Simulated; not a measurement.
# Si on the C site in C: how the atoms around it move

Si on the C site in C, a crystal with space group Fd3̄m: charge state −1, in a supercell of 128 atoms whose total spin moment was set to 1 μB. The atoms were relaxed with PBEsol.

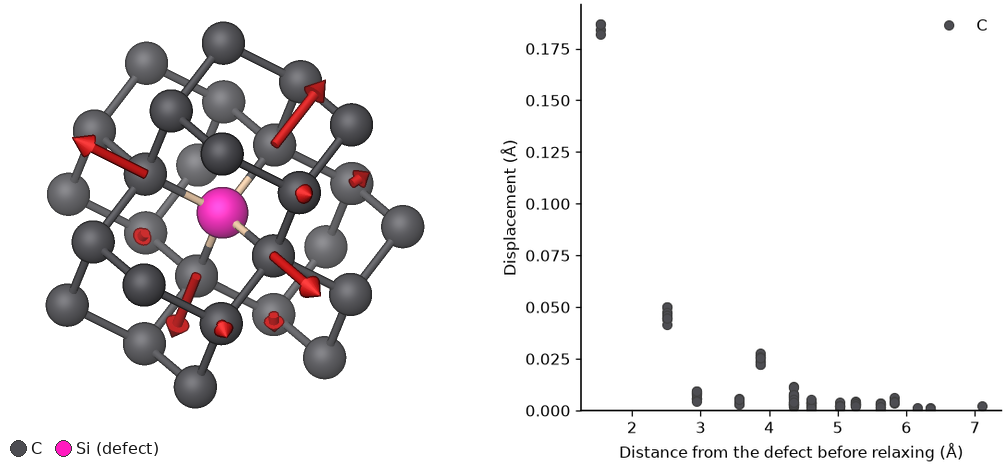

Left: the surroundings of the defect before relaxing, with arrows 8 times as long as the displacements. Right: how far each other atom moves.

The nearest neighbours of the Si atom are four C. Their distance from it grows from 1.54 to 1.72 Å on average. The largest displacement of another atom is 0.19 Å; beyond 5.0 Å, half the shortest distance between a defect and its periodic image, no atom moves by more than 0.01 Å.

The run (relaxation of atoms, PBEsol, spin-polarised, SiC127, 128 atoms, charge -1, k-mesh 1×1×1, cutoff 420 eV) took 5.4 min on 4 threads of Arm Neoverse V1, shared host.
